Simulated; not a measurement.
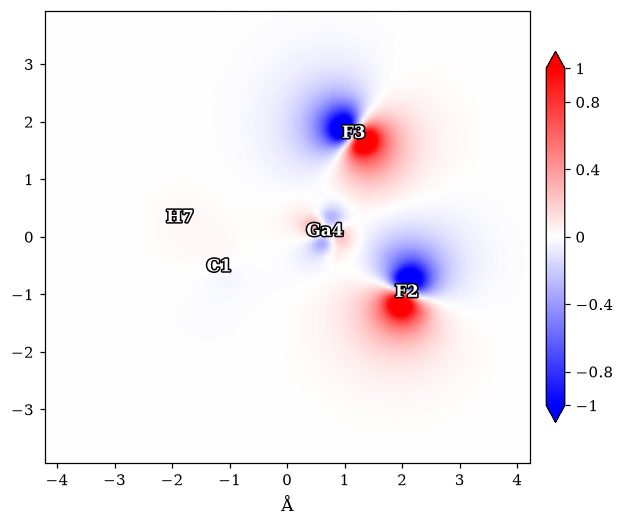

Figure. CH3F2Ga (SMILES [CH3][Ga]([F])[F]). The HOMO−1 on the plane of atoms Ga4, C1 and H7 (values in Å⁻³ᐟ²; the overall sign is arbitrary).

Geometry: PBE0-D3(BJ)/pcseg-1.

All numbers below come from an electronic-structure code, isolated molecule in a Gaussian basis; Kohn-Sham density functional theory, functional PBE0.

```xyz
7

C     0.3851   -0.6915    0.9296
F    -1.3958    1.4626   -0.8006
F     1.4218    1.2512   -1.5138
Ga    0.1411    0.6563   -0.4440
H    -0.2873   -1.5347    0.7379
H     0.1341   -0.2660    1.9073
H     1.4216   -1.0403    0.9353
```

**Describe this orbital and give its energy.**

Its weight (Hirshfeld) is mainly on F3 (about 45 %), F2 (about 45 %) and Ga4 (about 5 %); largely a combination of lone pairs on F3 and F2. Its energy is −10.66 eV.

Run time: the run behind this (7 atoms in its input) took 5.4 s of wall time on 2 threads of Arm Neoverse V1. The host was shared, so the time is rough. The program was a development build.
